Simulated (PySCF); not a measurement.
## Electronic structure of AtF (charge +1, doublet) in real space

```xyz
2

At    0.0000    0.0000   -0.1647
F     0.0000    0.0000    1.8203
```

Core potentials replace the inner electrons of At.

The calculation used PBE0/def2-SVP, non-relativistic Hamiltonian with scalar-relativistic core potentials where named, at a bond length of 1.985 Å (PySCF 2.14.0).

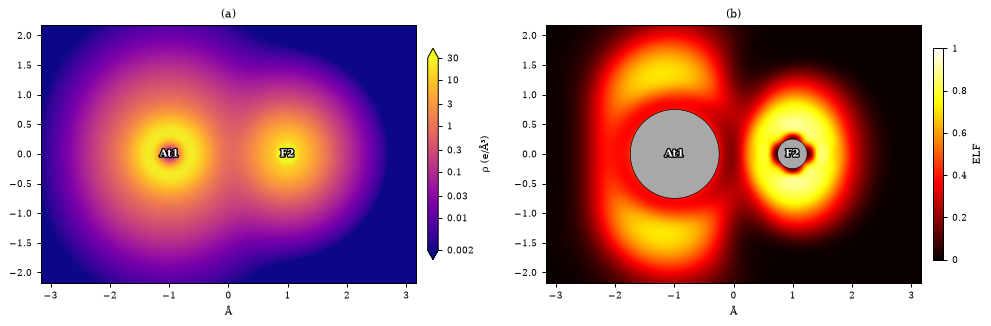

Figure 1. (a) electron density; (b) ELF on a plane that holds the molecular axis. Grey discs cover the atomic cores in the ELF map.

Q: Describe what can be read from this map.

A: The section cuts through At and F sites. At–F (1.98 Å): ρ is about 0.84 e/Å³ halfway; the ELF is about 0.20 at the midpoint. The ELF also peaks beside F2, away from the bonds: non-bonding electrons, paired or unpaired.

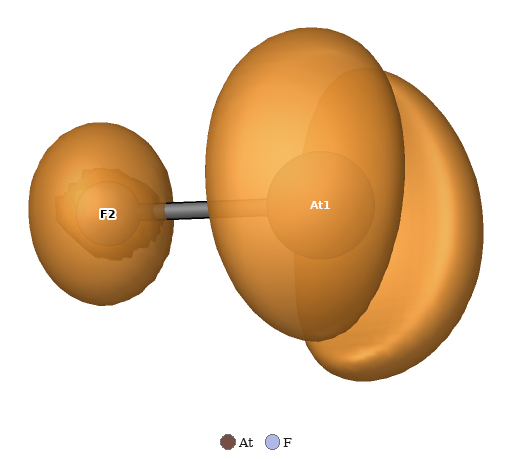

Figure 2. Isosurface of the ELF at 0.75 (orange), seen from one side. Core shells and regions of very low density are left out.

Q: Where are the electrons localised?

A: The surface consists of two lobes on At, pointing away from the bonds (non-bonding electrons) and one region wrapped around F (its lone pairs, merged into a ring or cap).
